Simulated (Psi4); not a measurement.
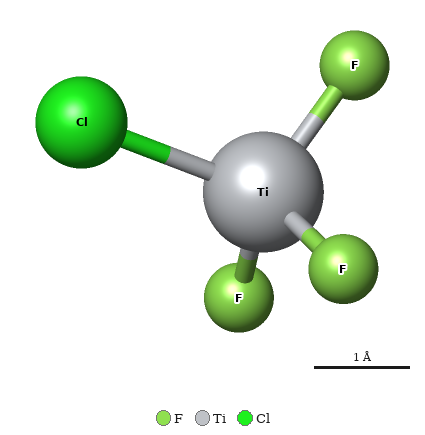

The input geometry (ball-and-stick view, seen at a tilt). Sticks mark near contacts. Bond lengths as drawn: Cl–Ti 2.17 Å and F–Ti 1.74 Å.

TiClF3: single-point calculation

TiClF3, SMILES [F][Ti]([F])([F])[Cl], computed with B3LYP/def2-TZVP, RKS (Psi4 1.11).

The geometry comes from this level: PBE0-D4/def2-TZVP.

Input file (input.in):
```
memory 1.6 GB

molecule m {
  0 1
  F     -0.887500    -0.378900     1.468700
  Ti     0.010100    -0.096600     0.009600
  F      1.642900    -0.645200     0.227200
  F     -0.721900    -0.981300    -1.292600
  Cl     0.006200     2.028300    -0.454300
  symmetry c1
}

set basis def2-TZVP
set reference rks
set scf_type df
set guess sadno

e = energy("b3lyp")
```

Hardware: 1 thread of Intel Xeon (Granite Rapids), 16 GiB of memory available, shared host.

Command:
```bash
psi4 -n 1 input.in input.out
```

The program's output:
```
Psi4 1.11 release

   => Loading Basis Set <=

    Name: DEF2-TZVP
    Role: ORBITAL
    Keyword: BASIS

         ---------------------------------------------------------
                                   SCF
                              RKS Reference
                        1 Threads,   1525 MiB Core
         ---------------------------------------------------------

  ==> Geometry <==

    Molecular point group: c1
    Full point group: C1

    Geometry (in Angstrom), charge = 0, multiplicity = 1:

       Center              X                  Y                   Z               Mass
    ------------   -----------------  -----------------  -----------------  -----------------
         F           -0.897059777338    -0.580427775750     1.524191975703    18.998403162730
         TI           0.000540222662    -0.298127775750     0.065091975703    47.947941980000
         F            1.633340222662    -0.846727775750     0.282691975703    18.998403162730
         F           -0.731459777338    -1.182827775750    -1.237108024297    18.998403162730
         CL          -0.003359777338     1.826772224250    -0.398808024297    34.968852682000

  Running in c1 symmetry.

  Rotational constants: A =      0.11071  B =      0.06796  C =      0.06796 [cm^-1]
  Rotational constants: A =   3318.87930  B =   2037.38464  C =   2037.37306 [MHz]
  Nuclear repulsion =  393.180571636737227

  Charge       = 0
  Multiplicity = 1
  Electrons    = 66
  Nalpha       = 33
  Nbeta        = 33

  ==> Algorithm <==

  SCF Algorithm Type is DF.
  DIIS enabled.
  MOM disabled.
  Fractional occupation disabled.
  Guess Type is SADNO.
  Energy threshold   = 1.00e-06
  Density threshold  = 1.00e-06
  Integral threshold = 1.00e-12

  ==> Primary Basis <==

  Basis Set: DEF2-TZVP
    Blend: DEF2-TZVP
    Number of shells: 61
    Number of basis functions: 175
    Number of Cartesian functions: 202
    Spherical Harmonics?: true
    Max angular momentum: 3

  ==> DFT Potential <==

   => LibXC <=

    Version 7.1.2

   => Composite Functional: B3LYP <=

    B3LYP Hyb-GGA Exchange-Correlation Functional

    Deriv               =              1
    GGA                 =           TRUE
    Meta                =          FALSE

    Exchange Hybrid     =           TRUE
    MP2 Hybrid          =          FALSE

   => Exchange Functionals <=

    0.0800   Slater exchange
    0.7200         Becke 88

   => Exact (HF) Exchange <=

    0.2000               HF

   => Correlation Functionals <=

    0.1900   Vosko, Wilk & Nusair (VWN5_RPA)
    0.8100   Lee, Yang & Parr

   => LibXC Density Thresholds  <==

    XC_HYB_GGA_XC_B3LYP:  1.00E-15

   => Molecular Quadrature <=

    Radial Scheme          =       TREUTLER
    Pruning Scheme         =           NONE
    Nuclear Scheme         =       TREUTLER

    Blocking Scheme        =         OCTREE
    BS radius alpha        =              1
    Pruning alpha          =              1
    Radial Points          =             75
    Spherical Points       =            302
    Total Points           =         109371
    Total Blocks           =            912
    Max Points             =            256
    Max Functions          =            164
    Weights Tolerance      =       1.00E-15

   => Loading Basis Set <=

    Name: (DEF2-TZVP AUX)
    Role: JKFIT
    Keyword: DF_BASIS_SCF

  ==> Integral Setup <==

  DFHelper Memory: AOs need 0.144 GiB; user supplied 0.758 GiB.
  SCF_SUBTYPE=INCORE selected. In-core MEM_DF algorithm will be used.
  Using in-core AOs.

  ==> MemDFJK: Density-Fitted J/K Matrices <==

    J tasked:                   Yes
    K tasked:                   Yes
    wK tasked:                   No
    Memory [MiB]:               776
    Algorithm:                 Core
    Schwarz Cutoff:           1E-12
    Mask sparsity (%):       6.9943
    Fitting Condition:        1E-10

   => Auxiliary Basis Set <=

  Basis Set: (DEF2-TZVP AUX)
    Blend: DEF2-UNIVERSAL-JKFIT
    Number of shells: 171
    Number of basis functions: 623
    Number of Cartesian functions: 811
    Spherical Harmonics?: true
    Max angular momentum: 6

  Cached 100.0% of DFT collocation blocks in 0.359 [GiB].

  Minimum eigenvalue in the overlap matrix is 5.4691178607E-03.
  Reciprocal condition number of the overlap matrix is 1.2383529333E-03.
    Using symmetric orthogonalization.

  ==> Pre-Iterations <==

   -------------------------------------------------------
    Irrep   Nso     Nmo     Nalpha   Nbeta   Ndocc  Nsocc
   -------------------------------------------------------
     A        175     175      33      33      33       0
   -------------------------------------------------------
    Total     175     175      33      33      33       0
   -------------------------------------------------------

  ==> Iterations <==

                           Total Energy        Delta E     RMS |[F,P]|

   @DF-RKS iter   1: -1608.72103644982144   -1.60872e+03   9.21683e-03 ADIIS/DIIS
   @DF-RKS iter   2: -1586.94658164687485    2.17745e+01   4.68455e-02 ADIIS/DIIS
   @DF-RKS iter   3: -1608.18807946849483   -2.12415e+01   1.30915e-02 ADIIS/DIIS
   @DF-RKS iter   4: -1609.52270667177913   -1.33463e+00   3.20670e-03 ADIIS/DIIS
   @DF-RKS iter   5: -1609.57016275047749   -4.74561e-02   2.80875e-03 ADIIS/DIIS
   @DF-RKS iter   6: -1609.67254104645508   -1.02378e-01   2.28236e-04 ADIIS/DIIS
   @DF-RKS iter   7: -1609.67323651923198   -6.95473e-04   9.49947e-05 DIIS
   @DF-RKS iter   8: -1609.67333525964045   -9.87404e-05   2.84880e-05 DIIS
   @DF-RKS iter   9: -1609.67334535667578   -1.00970e-05   1.51445e-05 DIIS
   @DF-RKS iter  10: -1609.67334749938323   -2.14271e-06   3.85843e-06 DIIS
   @DF-RKS iter  11: -1609.67334767171519   -1.72332e-07   6.30274e-07 DIIS
  Energy and wave function converged.

  ==> Post-Iterations <==

   Electrons on quadrature grid:
      Ntotal   =   65.9999746217 ; deviation = -2.538e-05

    Orbital Energies [Eh]
    ---------------------

    Doubly Occupied:

       1A   -179.001244     2A   -101.546962     3A    -24.714892
       4A    -24.714886     5A    -24.714877     6A    -20.040295
       7A    -16.750985     8A    -16.750985     9A    -16.750489
      10A     -9.480972    11A     -7.237911    12A     -7.235937
      13A     -7.235937    14A     -2.504075    15A     -1.626586
      16A     -1.626583    17A     -1.614995    18A     -1.192921
      19A     -1.180896    20A     -1.180890    21A     -0.837348
      22A     -0.507678    23A     -0.507672    24A     -0.496066
      25A     -0.489063    26A     -0.489060    27A     -0.473662
      28A     -0.459733    29A     -0.459730    30A     -0.449785
      31A     -0.409411    32A     -0.366481    33A     -0.366480

    Virtual:

      34A     -0.135065    35A     -0.135063    36A     -0.108622
      37A     -0.085955    38A     -0.085955    39A     -0.017709
      40A      0.104510    41A      0.105394    42A      0.105399
      43A      0.121146    44A      0.121151    45A      0.136563
      46A      0.136577    47A      0.151277    48A      0.161106
      49A      0.310342    50A      0.310343    51A      0.326854
      52A      0.374547    53A      0.374553    54A      0.407231
      55A      0.468880    56A      0.468887    57A      0.501868
      58A      0.501878    59A      0.513728    60A      0.571164
      61A      0.596901    62A      0.596943    63A      0.608542
      64A      0.617762    65A      0.617766    66A      0.685384
      67A      0.685403    68A      0.719726    69A      0.769984
      70A      0.769990    71A      0.940000    72A      0.940010
      73A      0.950488    74A      1.045902    75A      1.162364
      76A      1.192149    77A      1.192168    78A      1.296308
      79A      1.331790    80A      1.331795    81A      1.364040
      82A      1.545019    83A      1.590248    84A      1.590259
      85A      1.708496    86A      1.708544    87A      1.727517
      88A      1.773854    89A      1.773862    90A      1.829885
      91A      1.829889    92A      1.853042    93A      1.853046
      94A      1.853070    95A      1.891651    96A      1.897926
      97A      1.948884    98A      1.948885    99A      2.026346
     100A      2.031887   101A      2.031915   102A      2.048642
     103A      2.050752   104A      2.107284   105A      2.107290
     106A      2.234930   107A      2.234934   108A      2.251954
     109A      2.311662   110A      2.311674   111A      2.321063
     112A      2.411515   113A      2.411524   114A      2.428423
     115A      2.440674   116A      2.440687   117A      2.726331
     118A      2.726345   119A      2.744311   120A      3.068627
     121A      3.221629   122A      3.240316   123A      3.240385
     124A      3.270710   125A      3.270791   126A      3.292838
     127A      3.659336   128A      3.737590   129A      3.737696
     130A      4.120974   131A      4.267234   132A      4.267289
     133A      6.798690   134A      6.803786   135A      6.803875
     136A      6.817570   137A      6.817836   138A      6.820009
     139A      6.820132   140A      6.820239   141A      6.820843
     142A      6.821119   143A      6.821249   144A      6.823283
     145A      6.853912   146A      6.854132   147A      6.864008
     148A      6.900971   149A      6.901080   150A      6.925217
     151A      6.996796   152A      6.997341   153A      7.004930
     154A      8.194244   155A      8.206564   156A      8.206635
     157A      8.244195   158A      8.244613   159A      8.269173
     160A      8.383858   161A      8.387539   162A      8.387587
     163A      8.389967   164A      8.471940   165A      8.472142
     166A      8.697375   167A      8.832308   168A      8.832488
     169A     10.684218   170A     10.684220   171A     10.847155
     172A     24.959397   173A     56.818198   174A     56.867223
     175A     56.867282

    Final Occupation by Irrep:
              A
    DOCC [    33 ]
    NA   [    33 ]
    NB   [    33 ]

  @DF-RKS Final Energy: -1609.67334767171519

   => Energetics <=

    Nuclear Repulsion Energy =            393.1805716367372270
    One-Electron Energy =               -3000.4873397032952198
    Two-Electron Energy =                1079.7097096602585680
    DFT Exchange-Correlation Energy =     -82.0762892654156104
    Empirical Dispersion Energy =           0.0000000000000000
    VV10 Nonlocal Energy =                  0.0000000000000000
    Total Energy =                      -1609.6733476717151916

Computation Completed

Properties will be evaluated at   0.000000,   0.000000,   0.000000 [a0]

Properties computed using the SCF density matrix

 Multipole Moments:

 ------------------------------------------------------------------------------------
     Multipole            Electronic (a.u.)      Nuclear  (a.u.)        Total (a.u.)
 ------------------------------------------------------------------------------------

 L = 1.  Multiply by 2.5417464519 to convert [e a0] to [Debye]
 Dipole X            :          0.0032592           -0.0034871           -0.0002279
 Dipole Y            :         -1.8001174            1.9019466            0.1018292
 Dipole Z            :          0.3929558           -0.4152288           -0.0222729
 Magnitude           :                                                    0.1042368

 ------------------------------------------------------------------------------------

	total time  =          5 seconds =       0.08 minutes

    Psi4 run time: 0:00:05.19
```

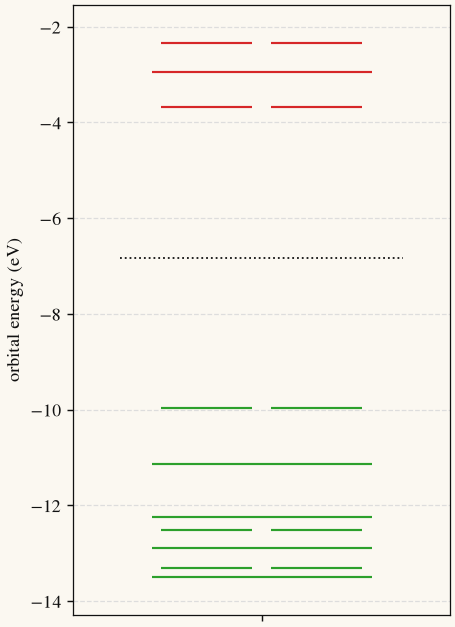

Orbital energies near the frontier; the dotted line parts filled from empty levels, and levels within 0.02 eV of each other stand side by side. Highest filled −9.97 eV, lowest empty −3.68 eV, 6.29 eV apart.

Results in brief:

```csv
quantity,value
outcome,converged
total energy,−1609.673348 hartree
basis functions,175
HOMO,−9.97 eV
LUMO,−3.68 eV
dipole moment,0.26 D
wall time,6 s
peak memory,0.73 GiB
```
